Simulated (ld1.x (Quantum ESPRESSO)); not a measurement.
**A PAW potential for manganese, from input to tests**

Do these settings give a usable potential? It is generated, then checked for transferability, scattering, ghosts and hardness.

Program: ld1.x (Quantum ESPRESSO) 7.5. Reference atom: LDA (PW92), scalar-relativistic, spherical and spin-unpolarised. All values are calculated.

**1. The atom and the settings**

The settings as typed:

```
element                 : manganese (Mn, Z = 25)
type                    : PAW
frozen core             : [Ar]
valence charge          : 7
reference configuration : 3d5 4s2 4p0
partial waves           : 4s (bound): rcut 1.85, rcutus 2.55 bohr; 4s channel at 0.05 Ry: rcut 1.85, rcutus 2.55 bohr; 4p (bound, empty): rcut 2.55, rcutus 2.85 bohr; 4p channel at 0.3 Ry: rcut 2.55, rcutus 2.85 bohr; 3d (bound): rcut 1.30, rcutus 1.40 bohr; 3d channel at 0.6 Ry: rcut 1.30, rcutus 1.40 bohr
local potential         : all-electron potential smoothed inside 1.35 bohr (lloc = -1)
core correction         : Bessel-smoothed model core inside 0.75 bohr
augmentation charge     : BESSEL, radius 1.05 bohr
```

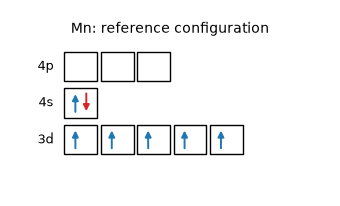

The outer shells as boxes. The arrows follow Hund's rule for the drawing; the calculation itself is spin-unpolarised.

**2. Generating the potential**

Mn.in

```
 &input
   title='Mn', zed=25., rel=1, dft='PW', iswitch=3,
   config='[Ar] 3d5 4s2 4p0',
   nld=3, rlderiv=3.10, eminld=-3.0, emaxld=5.0, deld=0.02
 /
 &inputp
   pseudotype=3, lpaw=.true., tm=.true., lloc=-1, rcloc=1.35,
   nlcc=.true., new_core_ps=.true., rcore=0.75,
   which_augfun='BESSEL', rmatch_augfun=1.05,
   file_pseudopw='Mn.UPF', file_wfcaegen='ae.wfc', file_wfcncgen='nc.wfc', file_beta='beta', file_chi='chi', file_wfcusgen='us.wfc'
 /
6
4S  1  0   2.00   0.00  1.85  2.55  0.0
4S  1  0   0.00   0.05  1.85  2.55  0.0
4P  2  1   0.00   0.00  2.55  2.85  0.0
4P  2  1   0.00   0.30  2.55  2.85  0.0
3D  3  2   5.00   0.00  1.30  1.40  0.0
3D  3  2   0.00   0.60  1.30  1.40  0.0
 &test
   configts(1)='3d5 4s2 4p0'
 /
```

Started as:

```
$ ld1.x < Mn.in > Mn.out
```

Output in Mn.out (without the banner and most projector matrices):

```text
     Program LD1 v.7.5
     --------------------------- All-electron run ----------------------------

     Mn
     scalar relativistic calculation

     atomic number is 25.00
     dft =PW   lsd =0 sic =0 latt =0  beta=0.20 tr2=1.0E-14
     Exchange-correlation= PW
                           (   1   4   0   0   0   0   0)
     mesh =1187 r(mesh) = 100.09544 a.u. xmin = -7.00 dx = 0.01250
     1 Ry =  13.60569312 eV, c = 137.03599908

     n l     nl                  e(Ry)          e(Ha)          e(eV)
     1 0     1S 1( 2.00)      -471.4646      -235.7323     -6414.6023
     2 0     2S 1( 2.00)       -54.5507       -27.2753      -742.1997
     2 1     2P 1( 6.00)       -46.2867       -23.1433      -629.7626
     3 0     3S 1( 2.00)        -6.2773        -3.1387       -85.4073
     3 1     3P 1( 6.00)        -4.0049        -2.0025       -54.4897
     3 2     3D 1( 5.00)        -0.5152        -0.2576        -7.0091
     4 0     4S 1( 2.00)        -0.3883        -0.1941        -5.2828
     4 1     4P 1( 0.00)        -0.1081        -0.0540        -1.4703

     final scf error:  1.7E-15 reached in  31 iterations

     Etot =   -2312.282994 Ry,   -1156.141497 Ha,  -31460.212834 eV

     Ekin =    2336.655913 Ry,    1168.327956 Ha,   31791.823283 eV
     Encl =   -5524.265963 Ry,   -2762.132982 Ha,  -75161.467427 eV
     Eh   =     974.776183 Ry,     487.388092 Ha,   13262.505612 eV
     Exc  =     -99.449127 Ry,     -49.724563 Ha,   -1353.074302 eV

     normalization and overlap integrals

     s(1S/1S) =  1.000000  <r> =   0.0610  <r2> =    0.0050  r(max) =   0.0400
     s(2S/2S) =  1.000000  <r> =   0.2801  <r2> =    0.0927  r(max) =   0.2331
     s(2P/2P) =  1.000000  <r> =   0.2474  <r2> =    0.0753  r(max) =   0.1885
     s(3S/3S) =  1.000000  <r> =   0.8532  <r2> =    0.8413  r(max) =   0.7361
     s(3P/3P) =  1.000000  <r> =   0.9054  <r2> =    0.9685  r(max) =   0.7547
     s(3D/3D) =  1.000000  <r> =   1.2224  <r2> =    2.0235  r(max) =   0.7547
     s(4S/4S) =  1.000000  <r> =   3.0688  <r2> =   10.9442  r(max) =   2.4747
     s(4P/4P) =  1.000000  <r> =   4.4068  <r2> =   23.2062  r(max) =   3.3825

     ------------------------ End of All-electron run ------------------------

     --------------------- Generating PAW atomic setup --------------------

      Generating local potential from pseudized AE potential:
      Matching radius rcloc =   1.3500

      Local pseudo, rcloc= 1.358 Estimated cut-off energy=    13.41 Ry

      Computing core charge for nlcc:

       r > 0.75 : true rho core
      Core charge pseudized with two Bessel functions
      Integrated core pseudo-charge :   9.18
      Wfc-us  4S rcutus= 2.537  Estimated cut-off energy=     6.94 Ry
      Wfc-us  4S rcutus= 2.537  Estimated cut-off energy=     7.68 Ry
      Wfc-us  4P rcutus= 2.875  Estimated cut-off energy=     8.84 Ry
      Wfc-us  4P rcutus= 2.875  Estimated cut-off energy=     9.49 Ry
      Wfc-us  3D rcutus= 1.393  Estimated cut-off energy=    59.24 Ry
      Wfc-us  3D rcutus= 1.393  Estimated cut-off energy=    68.62 Ry

     Required augmentation: BESSEL   radius:    1.050000
     Suggested rho cutoff for augmentation:  88.74 Ry

     Estimated PAW energy = -119.327866 Ryd

     The PAW screened D coefficients
     0.98080     0.89501     0.00000     0.00000     0.00000     0.00000
     0.89501     0.81778     0.00000     0.00000     0.00000     0.00000
     0.00000     0.00000     0.17343     0.21071     0.00000     0.00000
     0.00000     0.00000     0.21071     0.25677     0.00000     0.00000
     0.00000     0.00000     0.00000     0.00000    -1.55785    -0.93276
     0.00000     0.00000     0.00000     0.00000    -0.93276    -0.54235

     The PAW descreened D coefficients (US)
    -0.61676    -0.56601     0.00000     0.00000     0.00000     0.00000
    -0.56601    -0.51896     0.00000     0.00000     0.00000     0.00000
     0.00000     0.00000    -0.22096    -0.27275     0.00000     0.00000
     0.00000     0.00000    -0.27275    -0.33573     0.00000     0.00000
     0.00000     0.00000     0.00000     0.00000     2.24200     1.70677
     0.00000     0.00000     0.00000     0.00000     1.70677     1.28696

     ------------------- End of pseudopotential generation -------------------

     [... the all-electron block is printed once more ...]


     Computing logarithmic derivative in   3.11863
     Computing logarithmic derivative in   3.11863
     Computing the partial wave expansion
     R is outside the sphere for l=    0 j= 0.00
     R is outside the sphere for l=    0 j= 0.00
     R is outside the sphere for l=    1 j= 0.00
     R is outside the sphere for l=    1 j= 0.00
     R is outside the sphere for l=    2 j= 0.00
     R is outside the sphere for l=    2 j= 0.00

     ---------------------- Testing the pseudopotential ----------------------

     Mn
     scalar relativistic calculation

     atomic number is 25.00   valence charge is  7.00
     dft = SLA  PW   NOGX NOGC   lsd =0 sic =0 latt =0  beta=0.20 tr2=1.0E-14
     mesh =1187 r(mesh) = 100.09544 xmin = -7.00 dx = 0.01250

     n l     nl             e AE (Ry)        e PS (Ry)    De AE-PS (Ry)
     3 2     3D   1( 5.00)       -0.51516       -0.51516        0.00001
     1 0     4S   1( 2.00)       -0.38828       -0.38828        0.00000
     2 1     4P   1( 0.00)       -0.10807       -0.10807        0.00000

     eps = 8.4E-15  iter =  5

     Etot =   -2312.282994 Ry,   -1156.141497 Ha,  -31460.212834 eV
     Etotps =  -119.327874 Ry,     -59.663937 Ha,   -1623.538440 eV

     Ekin =      66.374147 Ry,      33.187074 Ha,     903.066277 eV
     Encl =    -114.234063 Ry,     -57.117032 Ha,   -1554.233612 eV
     Ehrt =      27.981159 Ry,      13.990579 Ha,     380.703060 eV
     Ecxc =     -99.449117 Ry,     -49.724558 Ha,   -1353.074164 eV
     (Ecc =     -15.391233 Ry,      -7.695616 Ha,    -209.408391 eV)

     ---------------------- End of pseudopotential test ----------------------
```

It took 1.6 s on 1 thread of Neoverse-V2, shared host. (Generation and the later configuration tests together.)

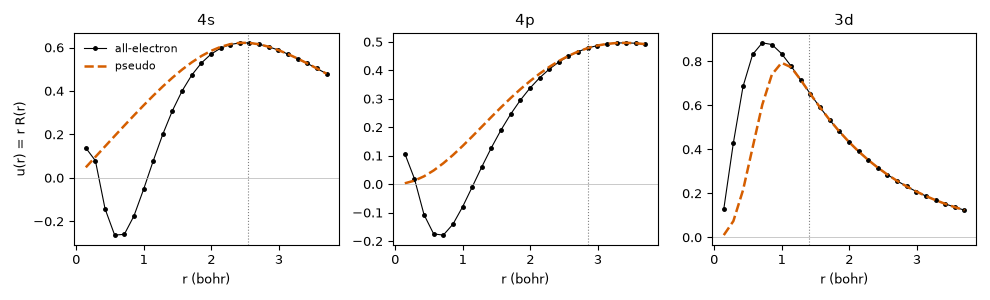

All-electron and pseudo partial waves (4s, 4p, 3d), with the matching radii dotted. The curves join 26 sampled radii, too few to resolve the innermost nodes.

**3. Transferability test**

Mn.test.in

```
 &input
   title='Mn', zed=25., rel=1, dft='PW', iswitch=2,
   config='[Ar] 3d5 4s2 4p0'
 /
 &test
   file_pseudo='Mn.UPF', nconf=10,
   configts(1)='3d5 4s2 4p0',
   configts(2)='3d5 4s1 4p0',
   configts(3)='3d5 4s0 4p0',
   configts(4)='3d4 4s0 4p0',
   configts(5)='3d5 4s0 4p2',
   configts(6)='3d5 4s1.5 4p0',
   configts(7)='3d4 4s2 4p1',
   configts(8)='3d5.5 4s1.5 4p0',
   configts(9)='3d5 4s2 4p0', lsdts(9)=1,
   configts(10)='3d5 4s1 4p0', lsdts(10)=1
 /
```

Started as:

```
$ ld1.x < Mn.test.in > Mn.test.out
```

Mn.test.out, the pseudopotential blocks:

```text
     ---------------------- Testing the pseudopotential ----------------------

     Mn
     scalar relativistic calculation

     atomic number is 25.00   valence charge is  7.00
     dft =SLA  PW   NOGX NOGC   lsd =0 sic =0 latt =0  beta=0.20 tr2=1.0E-14
     mesh =1187 r(mesh) = 100.09544 xmin = -7.00 dx = 0.01250

     n l     nl             e AE (Ry)        e PS (Ry)    De AE-PS (Ry)
     3 2     3D   1( 5.00)       -0.51516       -0.51516        0.00001
     1 0     4S   1( 2.00)       -0.38828       -0.38828        0.00000
     2 1     4P   1( 0.00)       -0.10807       -0.10807        0.00000

     eps = 8.4E-15  iter =  5

     Etot =   -2312.282994 Ry,   -1156.141497 Ha,  -31460.212834 eV
     Etotps =  -119.327874 Ry,     -59.663937 Ha,   -1623.538440 eV

     Ekin =      66.374147 Ry,      33.187074 Ha,     903.066277 eV
     Encl =    -114.234063 Ry,     -57.117032 Ha,   -1554.233612 eV
     Ehrt =      27.981159 Ry,      13.990579 Ha,     380.703060 eV
     Ecxc =     -99.449117 Ry,     -49.724558 Ha,   -1353.074164 eV
     (Ecc =     -15.391233 Ry,      -7.695616 Ha,    -209.408391 eV)

     ---------------------- End of pseudopotential test ----------------------

     ---------------------- Testing the pseudopotential ----------------------

     Mn
     [...]
     n l     nl             e AE (Ry)        e PS (Ry)    De AE-PS (Ry)
     3 2     3D   1( 5.00)       -1.11826       -1.11840        0.00014
     1 0     4S   1( 1.00)       -0.89400       -0.89355       -0.00045
     2 1     4P   1( 0.00)       -0.54310       -0.54260       -0.00050

     eps = 6.2E-15  iter = 14

     Etot =   -2311.647476 Ry,   -1155.823738 Ha,  -31451.566162 eV
     Etotps =  -118.692461 Ry,     -59.346231 Ha,   -1614.893206 eV
     dEtot_ae =       0.635519 Ry
     dEtot_ps =       0.635413 Ry,   Delta E=       0.000106 Ry

     [...]
     ---------------------- End of pseudopotential test ----------------------

     ---------------------- Testing the pseudopotential ----------------------

     Mn
     [...]
     n l     nl             e AE (Ry)        e PS (Ry)    De AE-PS (Ry)
     3 2     3D   1( 5.00)       -1.80966       -1.81254        0.00288
     1 0     4S   1( 0.00)       -1.43895       -1.43631       -0.00264
     2 1     4P   1( 0.00)       -1.02183       -1.01911       -0.00272

     eps = 5.9E-15  iter =  9

     Etot =   -2310.481058 Ry,   -1155.240529 Ha,  -31435.696246 eV
     Etotps =  -117.527255 Ry,     -58.763627 Ha,   -1599.039759 eV
     dEtot_ae =       1.801936 Ry
     dEtot_ps =       1.800620 Ry,   Delta E=       0.001316 Ry

     [...]
     ---------------------- End of pseudopotential test ----------------------

     ---------------------- Testing the pseudopotential ----------------------

     Mn
     [...]
     n l     nl             e AE (Ry)        e PS (Ry)    De AE-PS (Ry)
     3 2     3D   1( 4.00)       -3.04968       -3.11128        0.06160  !
     1 0     4S   1( 0.00)       -2.21712       -2.22891        0.01179  !
     2 1     4P   1( 0.00)       -1.71334       -1.72723        0.01389  !

     eps = 4.9E-16  iter =  7

     Etot =   -2308.069150 Ry,   -1154.034575 Ha,  -31402.880565 eV
     Etotps =  -115.087701 Ry,     -57.543851 Ha,   -1565.847943 eV
     dEtot_ae =       4.213844 Ry
     dEtot_ps =       4.240173 Ry,   Delta E=      -0.026329 Ry

     [...]
     ---------------------- End of pseudopotential test ----------------------

     ---------------------- Testing the pseudopotential ----------------------

     Mn
     [...]
     n l     nl             e AE (Ry)        e PS (Ry)    De AE-PS (Ry)
     3 2     3D   1( 5.00)       -0.72864       -0.72925        0.00060
     1 0     4S   1( 0.00)       -0.52128       -0.52122       -0.00006
     2 1     4P   1( 2.00)       -0.20794       -0.20789       -0.00005

     eps = 1.2E-16  iter = 12

     Etot =   -2311.689258 Ry,   -1155.844629 Ha,  -31452.134640 eV
     Etotps =  -118.734022 Ry,     -59.367011 Ha,   -1615.458668 eV
     dEtot_ae =       0.593736 Ry
     dEtot_ps =       0.593852 Ry,   Delta E=      -0.000116 Ry

     [...]
     ---------------------- End of pseudopotential test ----------------------

     ---------------------- Testing the pseudopotential ----------------------

     Mn
     [...]
     n l     nl             e AE (Ry)        e PS (Ry)    De AE-PS (Ry)
     3 2     3D   1( 5.00)       -0.80366       -0.80356       -0.00010
     1 0     4S   1( 1.50)       -0.63280       -0.63268       -0.00012
     2 1     4P   1( 0.00)       -0.31523       -0.31509       -0.00014

     eps = 6.0E-17  iter = 11

     Etot =   -2312.028554 Ry,   -1156.014277 Ha,  -31456.750992 eV
     Etotps =  -119.073437 Ry,     -59.536719 Ha,   -1620.076649 eV
     dEtot_ae =       0.254441 Ry
     dEtot_ps =       0.254437 Ry,   Delta E=       0.000004 Ry

     [...]
     ---------------------- End of pseudopotential test ----------------------

     ---------------------- Testing the pseudopotential ----------------------

     Mn
     [...]
     n l     nl             e AE (Ry)        e PS (Ry)    De AE-PS (Ry)
     3 2     3D   1( 4.00)       -0.97283       -1.00027        0.02744  !
     1 0     4S   1( 2.00)       -0.53965       -0.53982        0.00017
     2 1     4P   1( 1.00)       -0.20060       -0.20200        0.00139

     eps = 2.1E-15  iter = 13

     Etot =   -2311.700227 Ry,   -1155.850113 Ha,  -31452.283878 eV
     Etotps =  -118.733785 Ry,     -59.366893 Ha,   -1615.455445 eV
     dEtot_ae =       0.582768 Ry
     dEtot_ps =       0.594089 Ry,   Delta E=      -0.011322 Ry

     [...]
     ---------------------- End of pseudopotential test ----------------------

     ---------------------- Testing the pseudopotential ----------------------

     Mn
     [...]
     n l     nl             e AE (Ry)        e PS (Ry)    De AE-PS (Ry)
     3 2     3D   1( 5.50)       -0.37693       -0.37249       -0.00444
     1 0     4S   1( 1.50)       -0.35080       -0.35122        0.00042
     2 1     4P   1( 0.00)       -0.09013       -0.09043        0.00030

     eps = 6.1E-15  iter = 10

     Etot =   -2312.320403 Ry,   -1156.160201 Ha,  -31460.721801 eV
     Etotps =  -119.363835 Ry,     -59.681917 Ha,   -1624.027703 eV
     dEtot_ae =      -0.037408 Ry
     dEtot_ps =      -0.035960 Ry,   Delta E=      -0.001448 Ry

     [...]
     ---------------------- End of pseudopotential test ----------------------
```

2 tests gave no usable energy difference; the test run stopped with "negative rho".

Energies count from the reference configuration 3d5 4s2 4p0; the error is all-electron less pseudo.

| valence configuration | charge | ΔE all-electron (eV) | error AE − PS (meV) |
| --- | --- | --- | --- |
| 3d5 4s1 4p0 | +1 | 8.647 | +1.4 |
| 3d5 4s0 4p0 | +2 | 24.517 | +18 |
| 3d4 4s0 4p0 | +3 | 57.332 | -358 |
| 3d5 4s0 4p2 | 0 | 8.078 | -1.6 |
| 3d5 4s1.5 4p0 | +0.5 | 3.462 | +0.1 |
| 3d4 4s2 4p1 | 0 | 7.929 | -154 |
| 3d5.5 4s1.5 4p0 | 0 | -0.509 | -20 |

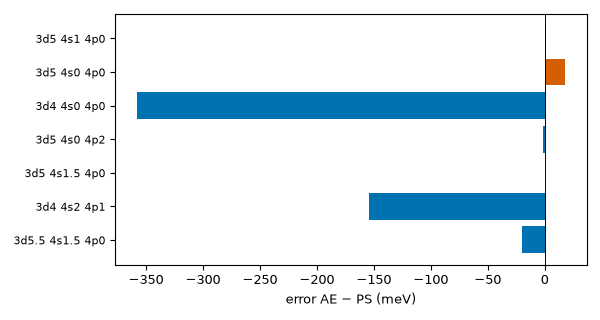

Error of the potential in each test configuration.

**4. Scattering by logarithmic derivatives**

Taken from the files of the generation run. The phase is arctan(r·u′/u) with u = r·R, unwrapped, with energies in Ry. A pole is an energy at which the radial function vanishes at the test radius. The pseudo phase is shifted by a multiple of π to meet the all-electron one at the reference energy. Levels narrower than the energy grid can be missing from the poles. The last column is the largest difference on the grid between −1 and +1 Ry.

| channel | radius (bohr) | reference (Ry) | poles AE | poles PS | window around the reference with phases within 0.05 rad (Ry) | largest difference near zero (rad) |
| --- | --- | --- | --- | --- | --- | --- |
| s | 3.12 | -0.39 | 0.59 | 0.59 | below 2.8 | 0.000 |
| p | 3.12 | -0.11 | 1.35 | 1.35, 3.15 | below 2.5 | 0.000 |
| d | 3.12 | -0.52 | -0.45, 2.74 | -0.45, 2.74 | the whole range | 0.000 |

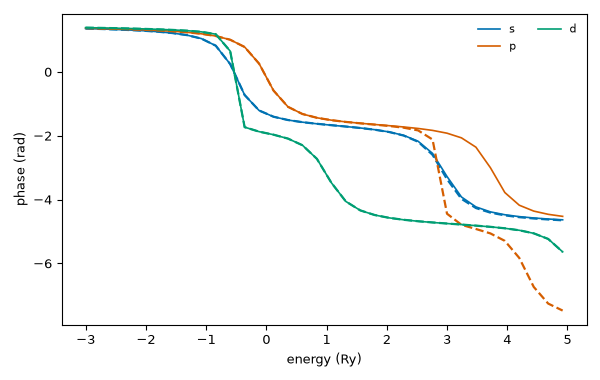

Phases by channel: all-electron solid, pseudo dashed.

**5. Cutoff and ghost test in a Bessel basis**

A separate test, outside the generator: the pseudo-atom's Hamiltonian at the reference potential is diagonalised in spherical Bessel functions j_l(qr) that vanish at 20 bohr, with q² up to the cutoff.

All-electron valence levels (Ry): 4s -0.3883, 4p -0.1081, 3d -0.5152. The lowest levels of each channel (Ry) by cutoff; the last column sums, over occupied levels, occupation times the distance from the level at 400 Ry. A positive value at high cutoff is not a bound level.

```csv
cutoff (Ry),s #1,s #2,p #1,d #1,f #1,Σ f·Δε (mRy)
8,-0.3883,0.0060,-0.1080,0.0548,0.1114,2849.8
18,-3.2753,-0.3883,-0.1081,0.0330,0.1114,2740.8
30,-4.4436,-0.3883,-0.1081,-0.3063,0.1114,1044.4
50,-4.7096,-0.3883,-0.1081,-0.5132,0.1114,9.8
70,-4.7192,-0.3883,-0.1081,-0.5145,0.1114,3.3
90,-4.7198,-0.3883,-0.1081,-0.5151,0.1114,0.6
110,-4.7198,-0.3883,-0.1081,-0.5151,0.1114,0.4
400,-4.7198,-0.3883,-0.1081,-0.5152,0.1114,0.0
```

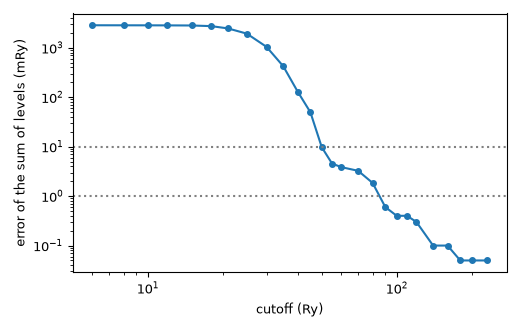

Occupation-weighted error of the valence levels against the cutoff; the dotted lines mark 10 and 1 mRy.

The sum stays within 10 mRy from 50 Ry and within 1 mRy from 90 Ry. The sum leaves out empty levels, which can need more. Ghost test: ghost state, bound below the all-electron valence or empty levels of the same l: s at -64.2 eV.

**6. Summary of results**

```
                                                quantity                                         value
               cutoffs for 10 and 1 mRy, occupied levels                               50 Ry and 90 Ry
                                            bound ghosts                                s at -64.22 eV
                            largest test error (AE − PS)  -358 meV, for 3d4 4s0 4p0 (2 tests unsolved)
largest phase difference near zero energy, channels read                                     0.000 rad
         lowest eigenvalue of the overlap (Bessel basis)                                     0.241 (s)
```

What this shows: It has a bound ghost (s), a state that the atom doesn't have, and that rules the file out. By total energies transferability is poor: the largest error is 358 meV on 57.3 eV, for 3d4 4s0 4p0. That test lies far up in energy; among those under 40 eV, nearer to bonding, the largest error is 154 meV. The test run broke off, so later configurations gave nothing; the verdict rests on few tests. The potential is of middling hardness: the looser tolerance needs 50 Ry. The slowest occupied level is 3d: taken alone it needs 55 Ry to come within 1 mRy, against 6 Ry or less for 4s. Near zero energy the phases of the channels with partial waves agree within 0.001 rad. All of this concerns the isolated atom, not yet a solid.
